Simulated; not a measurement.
**CH6BClGeO (SMILES OC[B](Cl)[GeH3]): density, localisation and related maps**

Input

```
crystal:
  periodic: [false, false, false]
  atoms:
    - { symbol: O, position_ang: [-1.1739, 1.4582, -0.366] }
    - { symbol: C, position_ang: [-0.5739, 0.5412, -1.1648] }
    - { symbol: B, position_ang: [-0.1505, -0.6886, -0.2789] }
    - { symbol: Cl, position_ang: [-0.6722, -2.374, -0.6334] }
    - { symbol: Ge, position_ang: [1.1644, -0.4167, 1.2533] }
    - { symbol: H, position_ang: [-2.1553, 1.2013, -0.254] }
    - { symbol: H, position_ang: [-1.2046, 0.198, -1.985] }
    - { symbol: H, position_ang: [0.3723, 1.0196, -1.622] }
    - { symbol: H, position_ang: [0.4869, -0.8341, 2.6342] }
    - { symbol: H, position_ang: [1.5422, 1.0926, 1.3805] }
    - { symbol: H, position_ang: [2.4299, -1.2545, 1.0567] }
basis:
  gaussian: { orbitals: def2-SVP }
hamiltonian:
  xc: lda
relax:
  f_tol: 0.015
  max_steps: 40
output:
  orbitals: {}
```

Launched as:

```sh
dft run input.yaml --threads 2 --pin off --max-ram 3072MiB --backend cpu --events-out ev --progress --plain --runs-dir out
```

The fields are those of the relaxed geometry.

Level of theory: RKS LDA/def2-SVP.

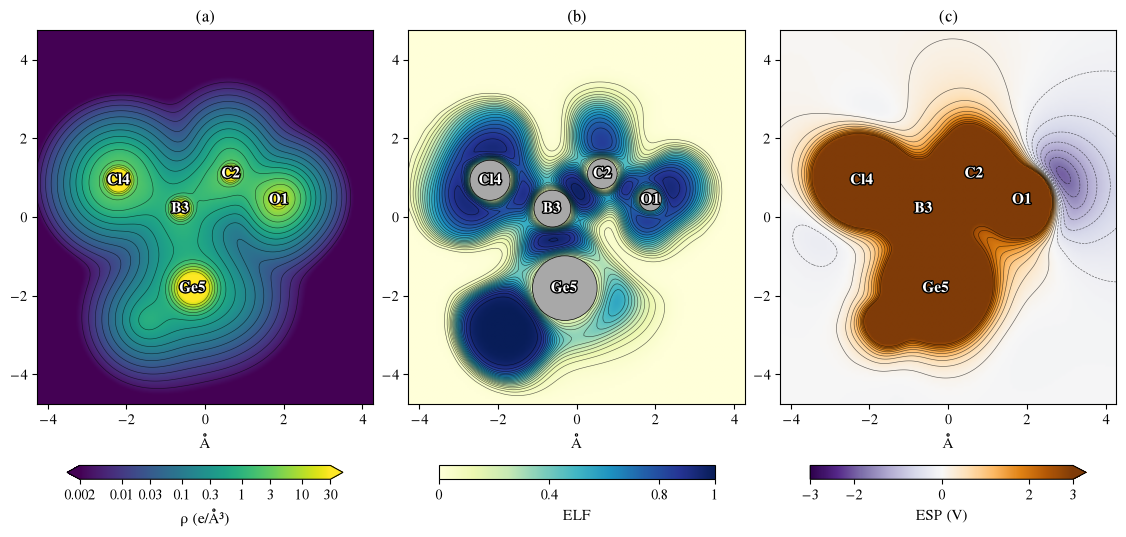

Figure 1. (a) electron density; (b) ELF; (c) electrostatic potential on the plane of atoms Cl4, B3 and Ge5. Grey discs cover the atomic cores in the ELF map.

Q: Interpret the plot.

A: Atoms in the plane: O, C, B, Cl and Ge.
C–O (1.40 Å): the density is about 2.1 e/Å³ at the midpoint, with its minimum of 1.8 e/Å³ about 0.5 Å from C; the ELF peaks at about 0.90 between the atoms, as expected for a shared but strongly polarised pair.
C–B (1.55 Å): the density is about 1.5 e/Å³ at the midpoint; the ELF peaks at about 0.95 between the atoms (a shared electron pair).
B–Cl (1.74 Å): ρ at the midpoint is about 1.3 e/Å³; the ELF peaks at about 0.90 between the atoms (a polar covalent bond).
Ge–B (2.05 Å): ρ is about 0.77 e/Å³ halfway; the ELF peaks at about 0.95 between the atoms, as expected for localised, covalent bonding.
The ELF also peaks beside Cl4 and O1, away from the bonds: lone-pair regions.
In this plane, outside the dense part of the molecule, the potential is most negative (−1.9 V) near O1.

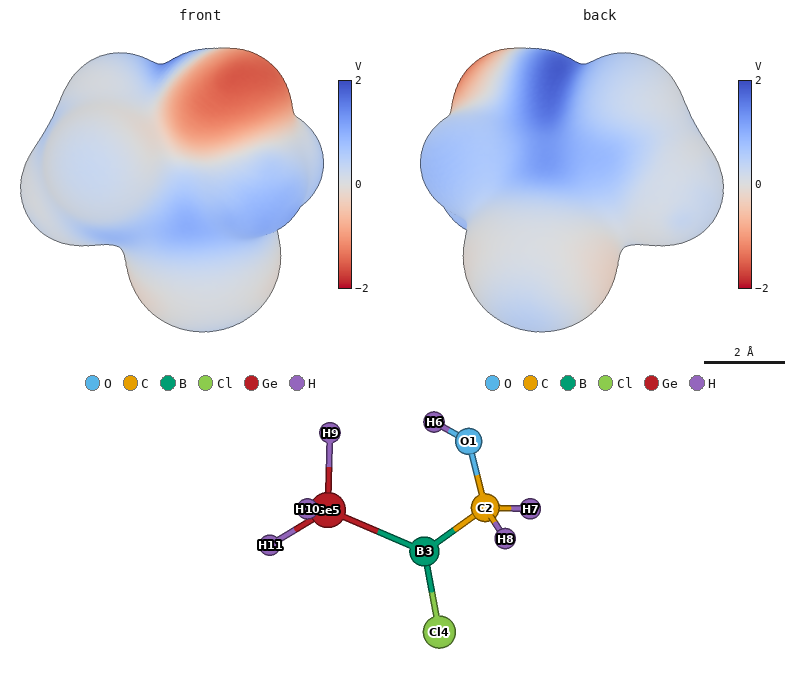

Figure 2. The molecular electrostatic potential painted on the density surface at 0.002 e/bohr³, seen from the front and from behind; the colour scale runs from red (negative) to blue (positive). The bare structure is drawn below in the same view.

Q: Describe the electrostatic potential map.

A: The most negative region (about −1.5 V) lies over O1, the most positive (about +1.8 V) over H6. Cl4 shows a σ-hole: about +0.4 V at the tip opposite its bond, against about 0.0 V on its flanks. O1 is a likely acceptor of a hydrogen bond.

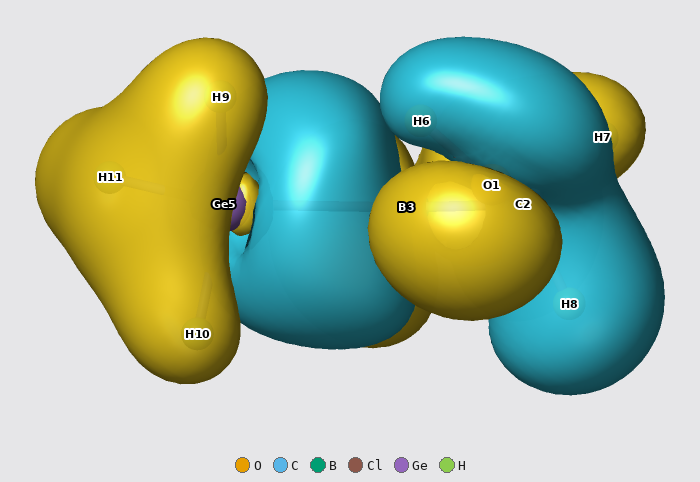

Figure 3. The HOMO−1 at ±0.06 Å⁻³ᐟ² (yellow and cyan are the two phases), seen from one side.

Q: Where does this orbital lie, and at what energy?

A: It lies mainly on Cl4 (about 25 %), O1 (about 20 %), Ge5 (about 15 %), B3 (about 15 %) and C2 (about 10 %). Its energy is −6.78 eV.

Run time: the LDA/def2-SVP relaxation behind this (11 atoms in its input) needed 42 s of wall time on 2 threads of Arm Neoverse V1, with a peak memory of 0.18 GiB. The host was shared with other jobs. The program was a development build.
